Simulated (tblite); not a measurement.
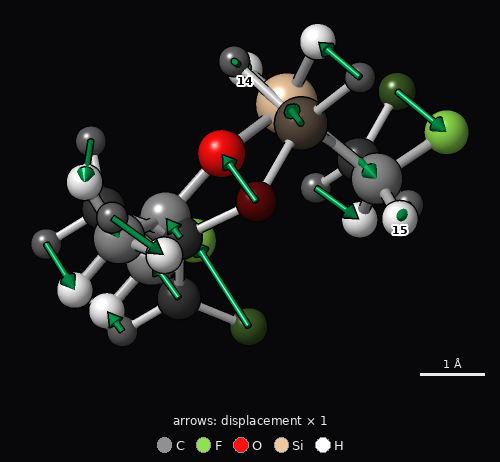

A relaxation of C$_{4}$H$_{8}$F$_{2}$OSi. The starting structure is drawn faded, the final one solid; green arrows show the displacements, at their true length. The two geometries are superimposed by the best rigid fit.

The picture is a ball-and-stick view, seen from a free direction.

Theory: tblite, GFN2-xTB geometry optimisation, gas phase. 

Q: What did the optimiser do to the structure, and how much energy did it gain?

A: After 191 geometry steps the energy has fallen by 8.06 kcal/mol. An F atom moves most after the best rigid fit: 1.81 Å. By element the largest moves are F 1.81 Å, H 1.39 Å, O 1.03 Å, C 0.81 Å, Si 0.67 Å. Some distances before and after: C–Si 1.852 → 1.920 Å, C–O 1.397 → 1.345 Å, H–Si 1.496 → 1.456 Å, O–Si 1.671 → 1.636 Å. Bond angles that change, for instance: C–O–Si 119.3° → 135.3°, O–Si–H 107.0° → 97.4°, H–Si–H 105.8° → 115.2°. Among other motions, groups turn about C–O by about 80°.

The GFN2-xTB geometry optimisation behind this (16 atoms in its input) took 2 s of wall time on one thread of Arm Neoverse N1, with a peak memory of 0.18 GiB. The host was shared with other jobs, which can slow a run.
